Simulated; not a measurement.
System: Sr2HgPdCl6, space group I4/mmm (No. 139), 10 atoms in the cell, a structure borrowed from another compound.

```cif
data_structure
_symmetry_space_group_name_H-M 'I4/mmm'
_symmetry_Int_Tables_number 139
_cell_length_a 7.2721
_cell_length_b 7.2721
_cell_length_c 10.6400
_cell_angle_alpha 90.000
_cell_angle_beta 90.000
_cell_angle_gamma 90.000
_cell_volume 562.67
loop_
_atom_site_label
_atom_site_type_symbol
_atom_site_symmetry_multiplicity
_atom_site_Wyckoff_symbol
_atom_site_fract_x
_atom_site_fract_y
_atom_site_fract_z
_atom_site_occupancy
Pd1 Pd 2 a 0.00000 0.00000 0.00000 1
Hg1 Hg 2 b 0.50000 0.50000 0.00000 1
Cl1 Cl 4 e 0.50000 0.50000 0.78800 1
Sr1 Sr 4 d 0.50000 0.00000 0.75000 1
Cl2 Cl 8 h 0.21800 0.21800 0.00000 1
```

DFT with r2SCAN, PAW plane waves, no spin polarisation, 7×7×7 k mesh, Fermi-Dirac smearing of 0.1 eV.

What does the calculation give for the electronic structure? The path is Γ–X–P–N–Γ–M–S–S0–Γ–X–R.

A metal: bands cross the Fermi level along this path. The last band that the electron count would fill rises to 0.40 eV above the Fermi level at M, leaving holes there, and the next band dips to 0.06 eV below it between S0 and Γ, holding electrons: an overlap of 0.46 eV. At Γ the nearest levels lie 0.79 eV below and 0.18 eV above the Fermi level.

The structure was built from a prototype or by substitution, so it need not be a known phase. The atoms aren't at rest in this cell (largest force 3.2 eV/Å), so the relaxed material can differ. Spin-orbit coupling is left out, which matters for Hg.

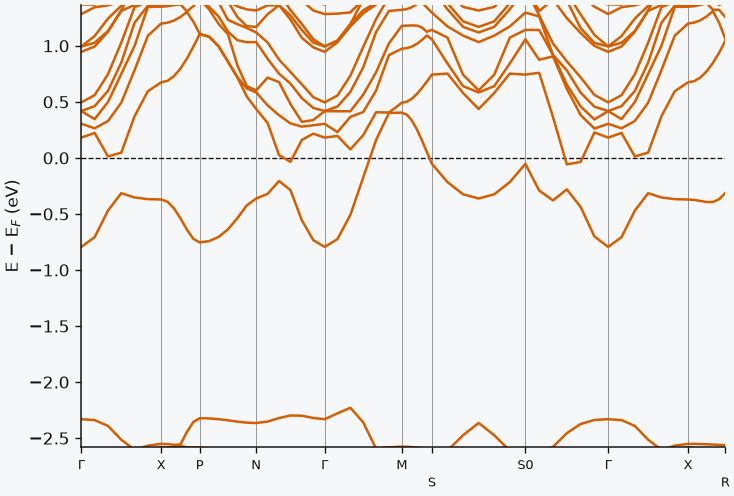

Band structure. Energies are counted from the Fermi level. The path runs straight from each named point to the next. The path has few k points, so lines between them are rough.

Run time: the run behind this (10 atoms in its input) took 2.8 min of wall time on one thread (processor not recorded). The program was a development build.
